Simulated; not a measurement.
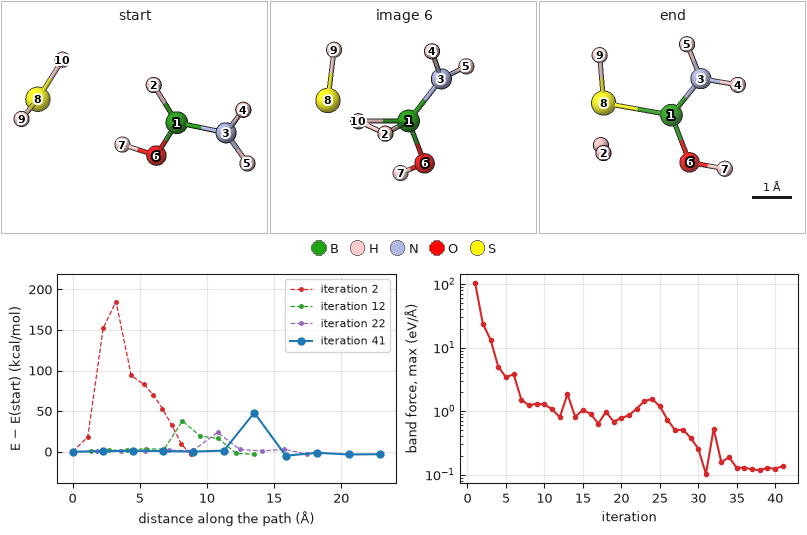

NEB run on BNH6SO, made up at the start of BNH4O and H2S. Images are numbered from 0 (start) to 10 (end). The plot follows the band through its iterations. A ball-and-stick model, seen at a tilt.

Method: RKS B3LYP-D4/6-31G*. Run with 9 movable images; climbing image; force threshold 0.05 eV/Å; iteration limit 41; starting path through a guess of the saddle point.

> How did the profile develop, and is the result final?

The result isn't final. The band hadn't converged when the run stopped after 41 iterations. The largest component of the band force went from 100 to 0.14 eV/Å. The barrier read from it is provisional, though the highest image hardly moved in the last two iterations. The first iteration put the highest image at 700.7 kcal/mol. Relative to the start the highest point is image 6 at +48.0 kcal/mol and the end lies at −3.1 kcal/mol, but the profile dips to −4.9 kcal/mol at image 7 on the way, so there may be more than one step; on an unconverged band the side maxima are provisional.

Limits of the set-up: the start holds two separate molecules, 2.5 Å apart at their closest, whose relative position is a soft coordinate.

Cost: a run of the B3LYP-D4/6-31G* path search behind this (10 atoms in its input) lasted 14 min of wall time on one thread of Arm Neoverse V2, with a peak memory of 0.17 GiB. The command was `dft run input.yaml --threads 1 --pin off --max-ram 2048MiB --backend cpu --events-out ev --progress --plain --runs-dir out`. The host was shared, and the program was a development build.
